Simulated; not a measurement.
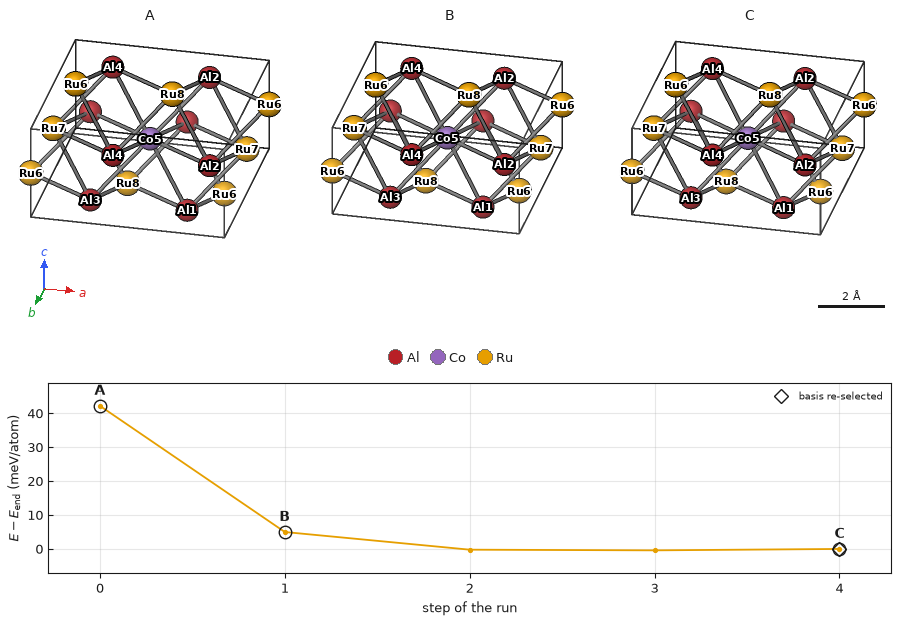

Frames of a relaxation of crystalline Al4CoRu3 (a generated structure, set up in P4/mmm) (coarse preliminary run), marked on the history of the run. The picture is a ball-and-stick view of the cell of the calculation, seen from a free direction.

All numbers below come from DFT PBE, scalar-relativistic, plane waves, PAW. Settings: plane-wave cutoff 420 eV; k-point mesh 4 × 4 × 6; occupations gaussian; smearing width 0.1 eV; collinear spin; cell and atoms relaxed; force threshold 0.04 eV/Å; at most 70 steps.

> Describe the path.

After 3 accepted moves (4 points after the start) the energy has fallen by 42.2 meV per atom. Largest force component: 0.13 eV/Å at the start, 0.013 eV/Å at the end. Pressure: −11.90 GPa at the start and −0.07 GPa at the end. The SCF was repeated once at an unchanged geometry on a basis and grid sized afresh for the cell, which shifted the energy by 0.4 meV per atom at most. The largest moves relative to the cell, 0.036 Å, are those of Al1, Al2, Al3 and Al4. Al1 goes along [−1 −1 0]. Co and Ru stay in place. The volume changes by −7.1 %, with a = b 6.092 → 5.931 Å (−2.6 %), c 3.046 → 2.987 Å (−2.0 %). Near-neighbour distances that change, for instance: Al1–Co5 2.638 → 2.545 Å, Al1–Ru7 2.638 → 2.575 Å, Al1–Ru6 2.638 → 2.604 Å. The space group stays P4/mmm (No. 123). The program noted that the starting moments weren't kept. Cost: 79 s on 1 thread of Intel(R) Xeon(R) 6975P-C (Granite Rapids) (shared host), peak memory 0.58 GiB. From step 0 to 1: Al atoms move most (0.02 Å), volume −9.1 %, energy −37.2 meV per atom. From step 1 to 4: Al atoms move most (0.02 Å), volume +2.2 %, energy −5.0 meV per atom.
